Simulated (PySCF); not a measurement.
```xyz
22

C    -3.0505    0.1343    1.2374
C    -2.5150   -0.2127   -0.1444
C    -1.2792    0.6108   -0.4917
P     0.1664    0.2442    0.6397
C     0.7832   -1.2603   -0.1666
C     2.0714   -1.4435   -0.4188
C     3.1212   -0.4125   -0.1234
C     2.6186    0.9784   -0.3801
C     1.3735    1.3584   -0.1301
H    -3.9026   -0.4917    1.4918
H    -3.3627    1.1758    1.2745
H    -2.2729   -0.0178    1.9843
H    -2.2694   -1.2768   -0.1804
H    -3.2893   -0.0295   -0.8952
H    -0.9700    0.4303   -1.5255
H    -1.5044    1.6757   -0.3803
H     0.0512   -2.0266   -0.3848
H     2.4195   -2.3574   -0.8825
H     4.0130   -0.6036   -0.7238
H     3.4146   -0.4954    0.9302
H     3.3317    1.6685   -0.8124
H     1.0414    2.3709   -0.3195
```

Geometry: GFN2-xTB.

Theory: PBE0/pcSseg-1, SCF density, gas phase, non-relativistic (PySCF 2.14.0).

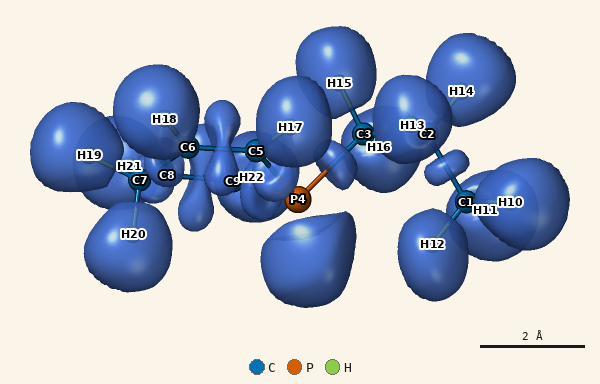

C8H13P. Isosurface of the ELF at 0.8 (blue), seen from one side. Core shells and regions of very low density are left out.

**Describe the localisation domains.**

The surface consists of six regions between bonded C–C atoms (shared pairs), three regions between bonded C–P atoms (shared pairs), 13 regions around hydrogen nuclei and one lobe on P, pointing away from the bonds (lone pairs).

Values along some short contacts:
C–C (1.33 Å): the ELF peaks at about 0.95 between the atoms; a short, multiple covalent bond. C–P (1.81 Å): the ELF peaks at about 0.95 between the atoms: localised, covalent bonding.

The PBE0/pcSseg-1 NMR shielding run behind this (22 atoms in its input) took 46 s of wall time on one thread of Arm Neoverse V2, with a peak memory of 1.1 GiB. The host was shared, so the time is rough.
